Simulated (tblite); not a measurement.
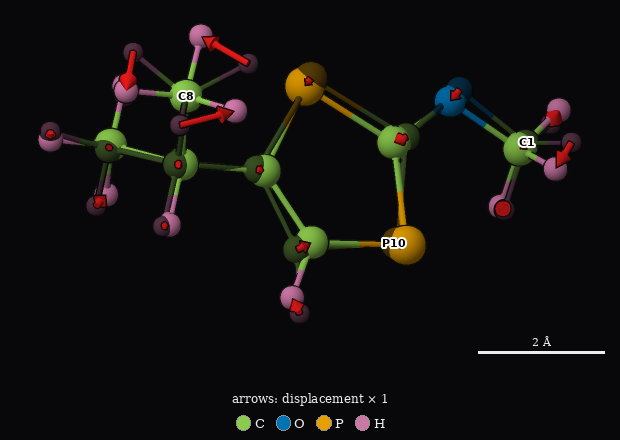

A relaxation of C₇H₁₁OP₂ (charge −1). The starting structure is drawn faded, the final one solid; red arrows show the displacements, at their true length. The two geometries are superimposed by the best rigid fit.

A ball-and-stick model, seen from a free direction.

Theory: GFN2-xTB geometry optimisation, gas phase in tblite 0.8.0. 

### Which element moves most?

Hydrogen: up to 0.96 Å, against 0.27 Å for carbon.

### What happened in the run?

The atom that moves furthest after the best rigid fit is an H atom (0.96 Å). By element the largest moves are H 0.96 Å, C 0.27 Å, O 0.25 Å, P 0.16 Å. Some distances before and after: C–P 1.949 → 1.768 Å, C–P 1.895 → 1.748 Å, C–P 1.822 → 1.741 Å, C–C 1.428 → 1.366 Å. Bond angles that change, for instance: C–C–H 151.9° → 122.1°, P–C–H 100.2° → 119.0°, C–P–C 107.7° → 92.5°. Groups turn about C–C by about 55°, C–O by about 30°. Over 110 geometry steps the energy falls by 2.469 eV.
